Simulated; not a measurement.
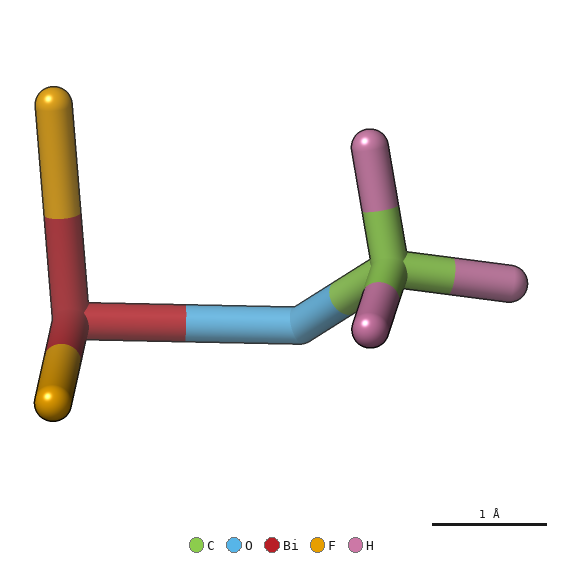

The picture shows the input geometry.

Input file:

```yaml
crystal:
  periodic: [false, false, false]
  atoms:
    - {symbol: C, position_ang: [0.360786, 0.016435, 1.051254]}
    - {symbol: O, position_ang: [0.829322, -0.766225, -0.032535]}
    - {symbol: Bi, position_ang: [0.023593, -0.624496, -1.877783]}
    - {symbol: F, position_ang: [-1.888711, -0.711919, -1.288306]}
    - {symbol: F, position_ang: [0.023123, 1.376725, -1.961118]}
    - {symbol: H, position_ang: [0.474108, 1.086708, 0.853637]}
    - {symbol: H, position_ang: [0.960605, -0.243623, 1.926782]}
    - {symbol: H, position_ang: [-0.690727, -0.190606, 1.272268]}
basis:
  gaussian: {orbitals: def2-SVP}
hamiltonian: {xc: {name: r2SCAN}, dispersion: d3bj}
md: {timestep: 1 fs, n_steps: 50, ensemble: nvt_nose_hoover, temperature: 1500, initial_velocities: maxwell_boltzmann, seed: 115}
```

Command:

```sh
dft run in.yaml --threads 4 --pin off --events-out ev --progress --plain --max-ram 10444MiB
```

Output (its end):

```
mean field -14399.54861946 eV, -529.1736514006 hartree, gradient 1.7e-5 eV, S^2 0.000000; 1 other end points of the search recorded, 0 dependent functions left out
the calculation of the forces begins
reference -14399.54862912 eV, -529.1736517556 hartree; 29, 29 occupied and 68, 68 virtual orbitals, 1047 factors
md step    50: t =    50.00 fs  T =   664.5 K  F+E_penalty+E_count = -14399.59054218 eV  E_kin = 0.515322 eV  conserved = -14399.13234526 eV  (29 SCF iters, 3 dispersion substeps)
Total energy: -14399.59055183 eV, -529.1751923869 hartree
Atom 0 at     0.556476     0.175138     0.870666 Å, force     0.189599     0.272691     1.224801 eV/Å
Atom 1 at     0.526225    -0.962099     0.009283 Å, force     0.809325     0.459264     2.073082 eV/Å
Atom 2 at     0.042491    -0.628046    -1.868028 Å, force     1.993409    -0.914149    -3.579390 eV/Å
Atom 3 at    -1.825975    -0.612991    -1.435995 Å, force    -3.348166    -0.401709     0.605475 eV/Å
Atom 4 at    -0.171857     1.343967    -1.805921 Å, force     0.432684     1.375493     0.109198 eV/Å
Atom 5 at    -0.434393     0.822412     0.842903 Å, force     1.745524    -1.268680     0.225896 eV/Å
Atom 6 at     1.456070     0.870728     0.656818 Å, force    -1.190333    -0.773661     0.135151 eV/Å
Atom 7 at     0.775877    -0.334050     1.877080 Å, force    -0.632041     1.250750    -0.794213 eV/Å
Dipole moment:     0.566852    -0.349917    -0.340019 e Å
```

The run converged.

Run time: the calculation behind this (8 atoms in its input) took 1.8 min of wall time on 4 threads of Arm Neoverse V1. The host was shared, so the time is rough. The program was a development build.
